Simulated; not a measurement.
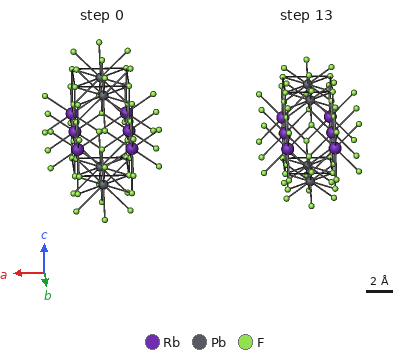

The structure of crystalline RbPbF₅ (built on the SiSnPd5-123 type type) before (left) and after (right) a relaxation, at one scale.

Style: ball-and-stick. Shown: the cell of the calculation, repeated 1 × 2 × 1 with one cell outlined, from a free direction.

Level of theory: DFT, PBEsol, plane waves, PAW. Settings: plane-wave cutoff 420 eV; k-point mesh 6 × 6 × 4; occupations fermi dirac; smearing width 0.03 eV; no spin polarisation; cell and atoms relaxed; force threshold 0.01 eV/Å; at most 120 steps.

> Describe what moved and what it gained.

The largest moves relative to the cell, 0.60 Å, are those of F atoms. Pb and Rb stay in place. The volume changes by −30.2 %, with a = b 4.330 → 3.792 Å (−12.4 %), c 7.544 → 6.869 Å (−9.0 %). Among the contacts that change: F–Pb 3.106 → 2.376 Å, F–Pb 3.062 → 2.682 Å, F–Rb 3.772 → 3.434 Å, F–Rb 2.660 → 2.758 Å. Bond angles that change, for instance: Rb–F–Rb 109.0° → 86.9°. The space group stays P4/mmm (No. 123). The energy falls by 544 meV per atom in 9 accepted moves (13 points after the start). The largest force component goes from 0.93 to 0.00018 eV/Å. Pressure: −5.92 GPa at the start and −0.01 GPa at the end. The line search rejected the trial step at point 4 of the run. The SCF was repeated 3 times at an unchanged geometry on a basis and grid sized afresh for the cell, which shifted the energy by 4.0 meV per atom at most.

Timing: the PBEsol relaxation behind this (7 atoms in its input) needed 42 s of wall time on 4 threads of Arm Neoverse V1, with a peak memory of 0.54 GiB. Launch command: `dft run input.yaml --threads 4 --pin off --max-ram 4608MiB --backend cpu --events-out ev --progress --plain --runs-dir out`. The host was shared with other jobs. The program was a development build.
